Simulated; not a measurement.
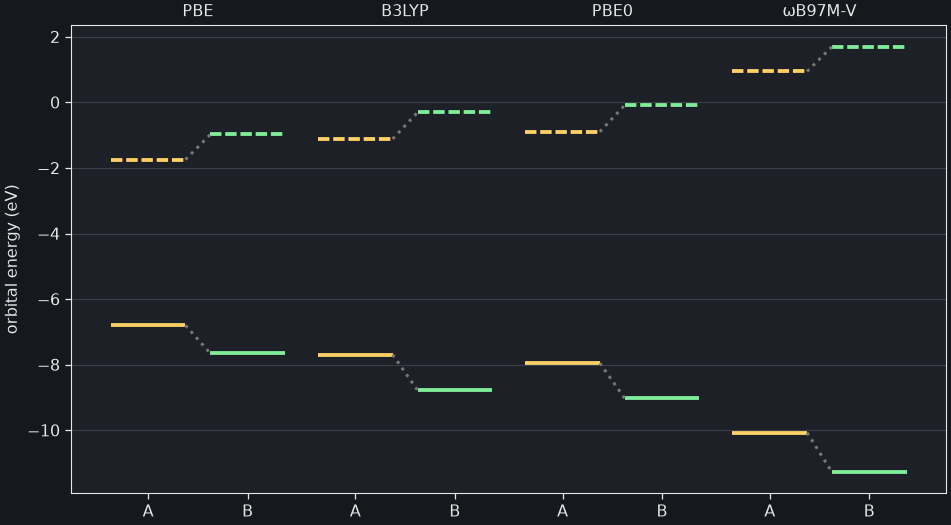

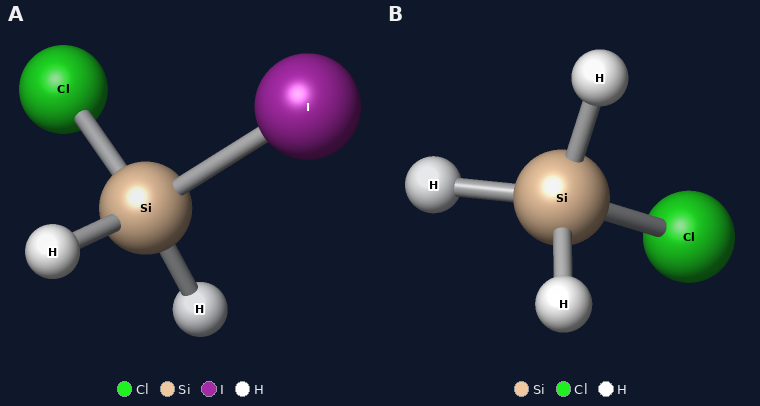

One change: A, SiH₂ICl (SMILES Cl[SiH2]I), becomes B, SiH₃Cl (SMILES [SiH3]Cl). I on Si is replaced by H. HOMO (solid) and LUMO (dashed) computed in def2-TZVPP at PBE0-D4/def2-TZVP geometries, both minima by their frequencies, gas phase. Empty levels above zero depend strongly on the basis.

**What does the change do to HOMO and LUMO?**

PBE: the HOMO falls by 0.85 eV, the LUMO rises by 0.77 eV, and the separation goes from 5.05 to 6.68 eV. B3LYP: the HOMO falls by 1.08 eV, the LUMO rises by 0.81 eV, and the separation goes from 6.58 to 8.47 eV. PBE0: the HOMO falls by 1.08 eV, the LUMO rises by 0.81 eV, and the separation goes from 7.06 to 8.94 eV. ωB97M-V: the HOMO falls by 1.20 eV, the LUMO rises by 0.75 eV, and the separation goes from 11.02 to 12.97 eV.

**Do the functionals agree on the effect?**

They agree on the direction for both levels; the HOMO shift lies between −1.20 and −0.85 eV and the LUMO shift between 0.75 and 0.81 eV, while the separations themselves differ by up to 6.3 eV between functionals.

Note: core potentials past krypton; spin-orbit coupling is left out, and with I it can shift these values.
